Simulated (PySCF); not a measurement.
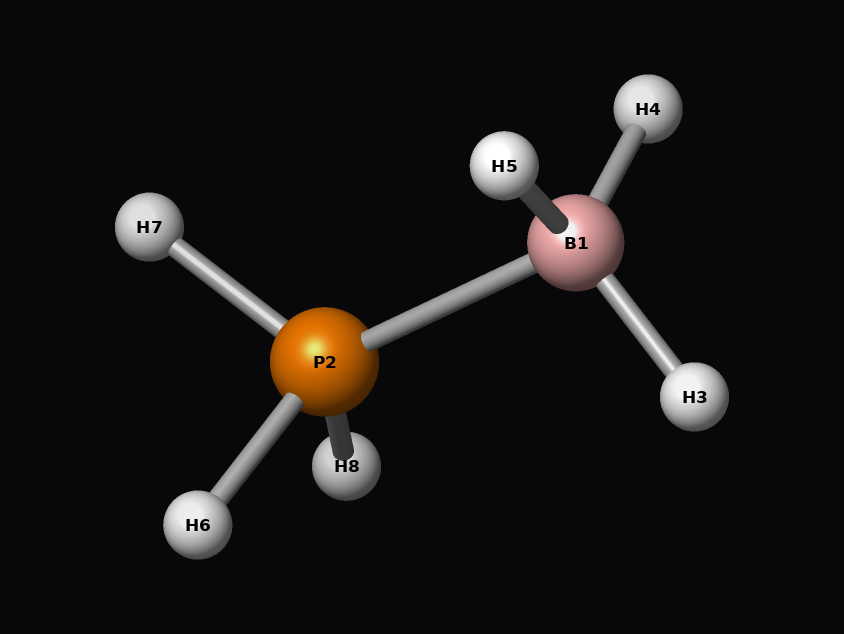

The computed structure is the end point of a GFN2-xTB optimisation. No frequency run is at hand to confirm it as a minimum. Method: B3LYP/pcJ-1 indirect spin-spin coupling, non-relativistic, gas phase (PySCF 2.14.0). Isotopes: 11B, 1H, 31P.

Give the spin–spin coupling constants of these pairs, with the number of bonds between them: B1/P2, B1/H4, P2/H7, P2/H8, P2/H4, H4/H5, H6/H7, H3/H7, H4/H6, H5/H7, H5/H8.

| pair | bonds apart | J (Hz) |
| --- | --- | --- |
| B1, P2 | 1 | 18.2 |
| B1, H4 | 1 | 113.2 |
| P2, H7 | 1 | 337.0 |
| P2, H8 | 1 | 337.1 |
| P2, H4 | 2 | −2.3 |
| H4, H5 | 2 | −14.3 |
| H6, H7 | 2 | −9.4 |
| H3, H7 | 3 | 31.4 |
| H4, H6 | 3 | 31.3 |
| H5, H7 | 3 | 2.0 |
| H5, H8 | 3 | 31.4 |

The geometry is semi-empirical. Around B, P such bond lengths and angles can be off by a tenth of an ångström or more and by several degrees, and values that hang on the shape move with them.

Run time: the B3LYP/pcJ-1 indirect spin-spin coupling run behind this (8 atoms in its input) took 7.9 s (wall time) on one thread (processor not recorded).
